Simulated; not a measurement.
# AgCl(001) slab, 2 layers: a soft mode frozen in, part 3 of 3

Aim: this structure of AgCl(001) slab, 2 layers is to be tested for unstable modes, and one is followed downhill.

DFT LDA, scalar-relativistic, plane waves, PAW; PAW set soft_1.

So far. Step 5 (Energy along the mode, all amplitudes (two of the runs …): The lowest of the steps tried is at 0.32 Å, 6.33 meV/atom below the parent; the bottom of the well need not coincide with a step. Step 7 (The new phase in its own primitive cell): The largest force component left is 0.066 meV/Å, within the tolerances set.

### 8. Modes of the new phase, k-mesh 6×4×1

A relaxed structure may still be a saddle point, so its zone-centre modes are computed. The response to a homogeneous field gives the Born charges and the dielectric tensor.

The input, input.yaml:

```yaml
crystal:
  lattice:
    - [2.6836400213, 2.6836400213, 0.0]
    - [-5.0658259664, 5.0658259664, 0.0]
    - [0.0, 0.0, 31.138867113]
  atoms:
    - { symbol: Ag, position: [-0.1062152192, -0.0234688429, 0.2290846285] }
    - { symbol: Ag, position: [0.1062152192, 0.4765311571, 0.2290846285] }
    - { symbol: Ag, position: [0.6062152192, 0.2734688429, 0.2775169747] }
    - { symbol: Ag, position: [0.3937847808, 0.7734688429, 0.2775169747] }
    - { symbol: Cl, position: [0.3606773933, 0.1886232791, 0.1991780483] }
    - { symbol: Cl, position: [0.6393226067, 0.6886232791, 0.1991780483] }
    - { symbol: Cl, position: [-0.1393226067, 0.5613767209, 0.3074235549] }
    - { symbol: Cl, position: [0.1393226067, 0.0613767209, 0.3074235549] }
  periodic: [true, true, false]
kpoints:
  mp_grid: { grid: [6, 4, 1] }
hamiltonian:
  xc: lda
  pseudopotentials: { kind: paw, paw: { folder: soft_1 }, xc_functional: pbe }
scf:
  occupations: { method: fixed }
output:
  eigenvalues: true
phonons:
  method: dfpt
  dielectric: true
```

The run is started by

```sh
dft run input.yaml --threads 8 --pin off --max-ram 16384MiB --backend cpu --events-out ev --progress --plain --runs-dir out
```

Numbers of over 12 decimals in the logs are rounded to 6 here.

The log of the run:

```text
Warning: phonons.dielectric: true without phonons.rigid_motions: the static dielectric tensor ε⁰ will be withheld (ε∞, Z* and the rows of modes are given); for a crystal or a slab, whose only rigid motions are the translations, set phonons.rigid_motions: translations
[...]
Crystal: 8 atoms, lattice volume = 846.657 Å³
Basis set: ecut = 420 eV, 16599 PW (Γ), exchange–correlation on 54×96×432 points (8 copies of the dense FFT grid, shifted against one another)
Bands: 63, of which v1, the nominal top of the filled ones, is band 52 counted from 1 (51 counted from 0)
Symmetry: 4 space group operations
k-points: 14 of 24 (irreducible under 1 space group operation, time reversal used)
[...]
SCF iter   1: F=—  HF=-34012.760488 eV  |F-HF|=—  |Δ(HF+E_count)|=         —  Δρ=1.84e-2  dr2=4.54e0  ethr=3.10e-3  ⟨swp⟩=8.6  Hψ=4233  notcnv=0  defer=124
[...]
SCF iter  11: F=-34011.476306 eV  HF=-34011.476306 eV  |F-HF|=2.47e-10  |Δ(HF+E_count)|=  6.55e-11  Δρ=2.63e-8  dr2=6.66e-12  ethr=1.00e-12  ⟨swp⟩=38.1  Hψ=10582  notcnv=0
SCF 1 converged in 11 iterations: F = -34011.476306 eV  dr2 = 6.66e-12
[...]
NSCF: frozen V_eff on 12 k-points
[...]
DFPT response loops at Γ: preconditioner auto → none (the input reference at scf.mixing.eps_inf says where Resta's filter doesn't serve); β = 0.50; Broyden in place of MSR1
── the response to a field inside a basis, on 6×4×1 k-points: an SCF that follows is theirs, and a resumed run solves both again ──
Bands: 53, of which v1, the nominal top of the filled ones, is band 52 counted from 1 (51 counted from 0)
k-points: 6 of 24 (irreducible under 2 space group operations, time reversal used)
[...]
Eigensolver: Dense (6 Hₖ)
SCF iter   1: F=—  HF=-34011.243043 eV  |F-HF|=—  |Δ(HF+E_count)|=         —  Δρ=4.82e-4  dr2=7.02e-4  ethr=1.00e-1
[...]
SCF iter   5: F=-34011.242775 eV  HF=-34011.242775 eV  |F-HF|=1.97e-8  |Δ(HF+E_count)|=   1.58e-7  Δρ=2.66e-6  dr2=7.03e-8  ethr=1.15e-9
SCF 1 converged in 5 iterations: F = -34011.242775 eV  dr2 = 7.03e-8
[...]
SCF converged after 11 iterations
Free energy (F): -34011.476306 eV
[...]
Internal energy: -34011.476306 eV  (E = F + TS)
E sigma→0 (E₀):  -34011.476306 eV
Fermi energy:    -6.646181 eV
[...]
--- Band table (eV; the first three rows and the last of 14) ---
  k-point 0: bands = [... 48 lower, -7.2460, -6.9910, -6.9744, -6.6462, -4.9781, -3.0655, -2.9514, -2.7058, ... 7 higher]
  k-point 1: bands = [... 48 lower, -7.3380, -7.1911, -6.9868, -6.7554, -4.6657, -3.5462, -2.4802, -1.9897, ... 7 higher]
  k-point 2: bands = [... 48 lower, -7.3937, -7.3937, -6.8851, -6.8851, -4.0869, -4.0869, -1.5645, -1.5645, ... 7 higher]
  k-point 13: bands = [... 48 lower, -7.4314, -7.4314, -6.8198, -6.8198, -2.7994, -2.7994, -2.6055, -2.6055, ... 7 higher]
  ° read free of the cell's end (the report's vacuum.weakly_bound_levels)
[...]
ASR residual: 3.611e-5 → 0.000e0 eV/Å²; symmetrization residual: 1.204e-5 eV/Å²
[...]
ASR residual per site (eV/Å²): 3.60e-5 3.60e-5 3.61e-5 3.61e-5 1.11e-5 1.11e-5 1.08e-5 1.08e-5
  Γ frequencies (cm⁻¹): 0.00 0.00 0.00 24.30 37.34 51.54 71.59 76.19 76.82 78.49 82.27 90.88 129.83 133.75 139.74 141.41 168.62 186.56 196.96 204.11 209.64 214.36 241.52 245.65
  ε∞ (high-frequency dielectric tensor):
        1.854274    -0.014349    -0.002924
       -0.014349     1.854274     0.002924
       -0.002924     0.002924     1.148844
  α∞ (the layer's polarisability for a field applied outside it; Å, Gaussian; ε∞ is over the cell's 31.139 Å):
        2.116850    -0.035557    -0.007245
       -0.035557     2.116850     0.007245
       -0.007245     0.007245     0.368829
  ε⁰ (static dielectric tensor): not given — the deck does not say what the cell's rigid motions are, and on a molecule in a box or a wire the rigid rotations would enter the sum over the modes at Γ. For a crystal or a slab, whose only rigid motions are the translations, set phonons.rigid_motions: translations.
  Born effective charges Z* (e; rows j = field, columns β = displacement):
    site 0:
         1.11217    0.02620    0.11527
        -0.05848    1.37425    0.15395
         0.00678    0.02514    0.20778
    site 1:
         1.37425   -0.05848   -0.15395
         0.02620    1.11217   -0.11527
        -0.02514   -0.00678    0.20778
    site 2:
         1.11217    0.02620    0.11527
        -0.05848    1.37425    0.15395
         0.00678    0.02514    0.20778
    site 3:
         1.37425   -0.05848   -0.15395
         0.02620    1.11217   -0.11527
        -0.02514   -0.00678    0.20778
    site 4:
        -1.29642   -0.06111   -0.07738
         0.09339   -1.19000   -0.11607
         0.01256   -0.00580   -0.20778
    site 5:
        -1.19000    0.09339    0.11607
        -0.06111   -1.29642    0.07738
         0.00580   -0.01256   -0.20778
    site 6:
        -1.19000    0.09339    0.11607
        -0.06111   -1.29642    0.07738
         0.00580   -0.01256   -0.20778
    site 7:
        -1.29642   -0.06111   -0.07738
         0.09339   -1.19000   -0.11607
         0.01256   -0.00580   -0.20778
  Z* charge neutrality: 8.949e-3 e pre-enforcement
  solved inside a basis spanned on kpoints, on 6×4×1 k-points, its susceptibility summed on 10×6×1: ε∞ is read to err by 3.9e-3, Z* by 2.4e-2 e (field_mesh: kpoints solves on kpoints); Z* is corrected for what the basis lacks
  optical modes at Γ without the LO–TO term, one row a degenerate level:
      ω (cm⁻¹)  modes    IR ((D/Å)²/amu)
         24.30      1             0.0000
         37.34      1             0.2794
         51.54      1             0.0000
         71.59      1             0.2672
         76.19      1             0.0136
         76.82      1             0.0000
         78.49      1             0.0000
         82.27      1             0.0000
         90.88      1             0.0000
        129.83      1             1.7149
        133.75      1             0.0000
        139.74      1             3.5988
        141.41      1             0.0000
        168.62      1             0.3198
        186.56      1             1.0865
        196.96      1             0.0000
        204.11      1             0.0000
        209.64      1             0.0000
        214.36      1             3.3874
        241.52      1             0.0000
        245.65      1             0.3365
```

The job ended after 6.1 min (8 threads of Arm Neoverse V1, shared host; peak memory 8.1 GiB; 43 min of CPU time).

This step gave:

* sum-rule residual before enforcement: 3.61e-5 eV/Å²
* miss of the charge sum rule: 0.008949 e
* estimated error of the dielectric tensor: 0.003850
* estimated error of the Born charges: 0.02405 e
* point group: 2/m
* highest optical mode at the zone centre (no LO-TO term): 245.7 cm⁻¹
* lowest optical zone-centre mode: 24.3 cm⁻¹
* largest Born charge (third of the trace): 0.8981 e

Without the LO-TO term. Patterns of degenerate modes are one choice out of their space. Modes at Γ, with each element's share of the kinetic energy:

| mode | frequency (cm⁻¹) | symmetry | Ag % | Cl % |
| --- | --- | --- | --- | --- |
| 1 | 0.0 | acoustic | 75 | 25 |
| 2 | 0.0 | acoustic | 75 | 25 |
| 3 | 0.0 | acoustic | 75 | 25 |
| 4 | 24.3 | Bg | 96 | 4 |
| 5 | 37.3 | Au | 90 | 10 |
| 6 | 51.5 | Ag | 76 | 24 |
| 7 | 71.6 | Bu | 77 | 23 |
| 8 | 76.2 | Au | 62 | 38 |
| 9 | 76.8 | Bg | 57 | 43 |
| 10 | 78.5 | Ag | 80 | 20 |
| 11 | 82.3 | Bg | 69 | 31 |
| 12 | 90.9 | Ag | 96 | 4 |
| 13 | 129.8 | Bu | 16 | 84 |
| 14 | 133.8 | Bg | 41 | 59 |
| 15 | 139.7 | Au | 28 | 72 |
| 16 | 141.4 | Ag | 11 | 89 |
| 17 | 168.6 | Bu | 19 | 81 |
| 18 | 186.6 | Au | 37 | 63 |
| 19 | 197.0 | Ag | 2 | 98 |
| 20 | 204.1 | Ag | 36 | 64 |
| 21 | 209.6 | Bg | 10 | 90 |
| 22 | 214.4 | Bu | 37 | 63 |
| 23 | 241.5 | Bg | 27 | 73 |
| 24 | 245.7 | Au | 9 | 91 |

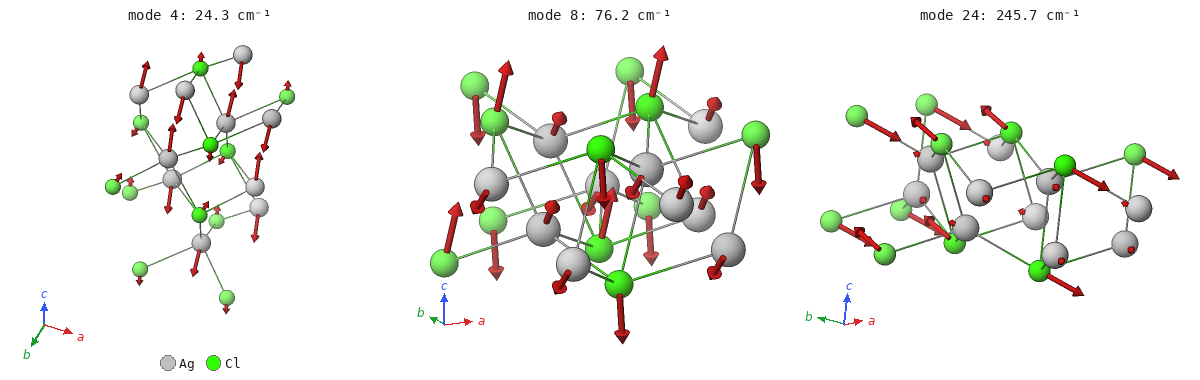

Displacement patterns of modes 4, 8 and 24 at Γ; arrows are exaggerated. Some periodic images of atoms are drawn too.

High-frequency dielectric tensor, averaged over the cell of height 31.1 Å or as lengthened by the program, vacuum included. Tensor:

|  | x | y | z |
| --- | --- | --- | --- |
| x | 1.854 | -0.014 | -0.003 |
| y | -0.014 | 1.854 | 0.003 |
| z | -0.003 | 0.003 | 1.149 |

Born charge (rows field, columns displacement) (e), principal values of the symmetric part by kind of site:

| atom | atoms with these values | low | middle | high | mean |
| --- | --- | --- | --- | --- | --- |
| Ag1 | 4 | 0.20 | 1.12 | 1.38 | 0.90 |
| Cl5 | 4 | -1.30 | -1.19 | -0.20 | -0.90 |

In full for Cl5:

```
-1.30 -0.06 -0.08
 0.09 -1.19 -0.12
 0.01 -0.01 -0.21
```

Transverse modes. Infrared lines, with heights relative to the strongest:

| position (cm⁻¹) | relative intensity |
| --- | --- |
| 24 | 0.0 |
| 37 | 7.8 |
| 52 | 0.0 |
| 72 | 7.4 |
| 76 | 0.4 |
| 77 | 0.0 |
| 78 | 0.0 |
| 82 | 0.0 |
| 91 | 0.0 |
| 130 | 48 |
| 134 | 0.0 |
| 140 | 100 |
| 141 | 0.0 |
| 169 | 8.9 |
| 187 | 30 |
| 197 | 0.0 |
| 204 | 0.0 |
| 210 | 0.0 |
| 214 | 94 |
| 242 | 0.0 |
| 246 | 9.4 |

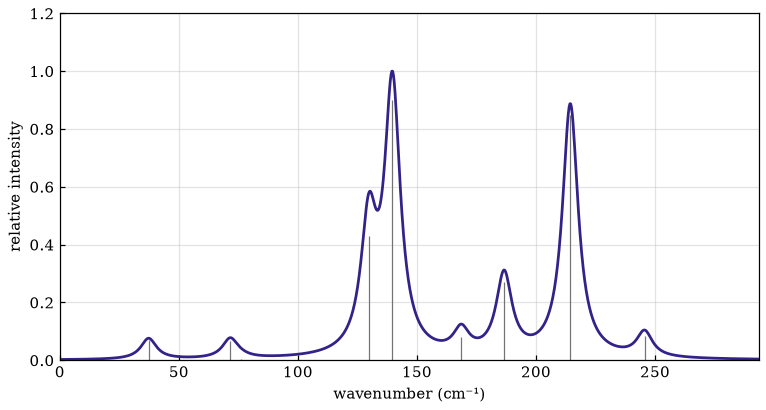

The infrared spectrum, broadened with Lorentzians of width 8 cm⁻¹; bars mark the lines.

Before it was imposed, the acoustic sum rule was missed by 3.6e-5 eV/Å² and the charge sum rule by 0.0089 e. Small misses are needed for a sound result but don't prove that mesh and cutoff are converged. The lowest optical mode is real, 24.3 cm⁻¹.

### 9. The phases reached

The phases reached along the modes that were followed are set side by side.

Energies are those of the first relaxation, on the mesh of the frozen mode; space group, volume and gap are those of the last relaxation. Phases, by row:

| mode frozen in | space group | energy from parent (meV/atom) | volume (Å³/atom) | gap on mesh (eV) | lowest zone-centre optical mode (cm⁻¹) | largest shift (Å) |
| --- | --- | --- | --- | --- | --- | --- |
| parent | P4/nmm | 0 | 95.49 | 1.384 | – | – |
| q = (0, -0.5, 0), 73i cm⁻¹ | P2_1/c | -36.77 | 105.8 | 1.668 | 24.3 | 0.704 |
| q = (0, -0.5, 0), 73i cm⁻¹ | Pma2 | -4.89 | 96.63 | 1.532 | -78.3 | 0.348 |
| q = (0, -0.5, 0), 73i cm⁻¹ | P2_1/c | -36.77 | 105.8 | 1.668 | 24.3 | 0.704 |

### 10. What came out

```yaml
unstable_mode_of_the_parent: q = (0, -0.5, 0), 73i cm⁻¹
depth_at_the_lowest_point_sampled: 6.33 meV/atom
largest_atomic_shift_at_that_point: 0.32 Å
space_group_reached_within_0p01_a: P2_1/c
energy_gained_over_the_parent_first_relaxation_on_the_mesh_of_the_frozen_mode: 36.8 meV/atom
area_per_atom_phase_reached: 3.40 Å²
gap_on_the_k_mesh_phase_reached: 1.67 eV
lowest_optical_zone_centre_mode_phase_reached: 24.3 cm⁻¹
highest_optical_mode_at_the_zone_centre_no_lo_to_term_phase_reached: 246 cm⁻¹
```

**Reading.** Along this mode the structure falls into P2_1/c, 36.8 meV/atom below the parent. At the parent's cell the well is 6.332 meV/atom deep on the steps tried, with its lowest point at a shift of 0.32 Å. Relaxing atoms and cell changes the gain by +30.44 meV/atom against the lowest step (energies at zero smearing). Most of the total comes from this relaxation. The new phase has no imaginary mode at the zone centre of its cell; other wavevectors were not checked. Of the 3 patterns followed to their end from this parent, this one reaches the lowest energy. Each path keeps the symmetry of its pattern, so a lower phase may lie along a pattern not tried. In a sheet or slab the interpolated bending branch near Γ is rough, since the rotational sum rule isn't imposed. The interpolation holds no dipole term, so the longitudinal optical branches lack the steep rise from Γ that a polar sheet shows. Dielectric tensors refer to the cell with its vacuum. The PAW files were made for PBE and serve the other functionals too. The starting cell was built on a prototype and not taken from a measurement.

[Logs are printed without paths, hosts, clocks, repeated set-up lines and the standing remarks that a program may print on its own settings, such as how far it seeks lower states.]

[Hosts, paths, dates, database ids (printed as entryN), source tags and the programs' standing remarks are cut or masked in the printed files.]
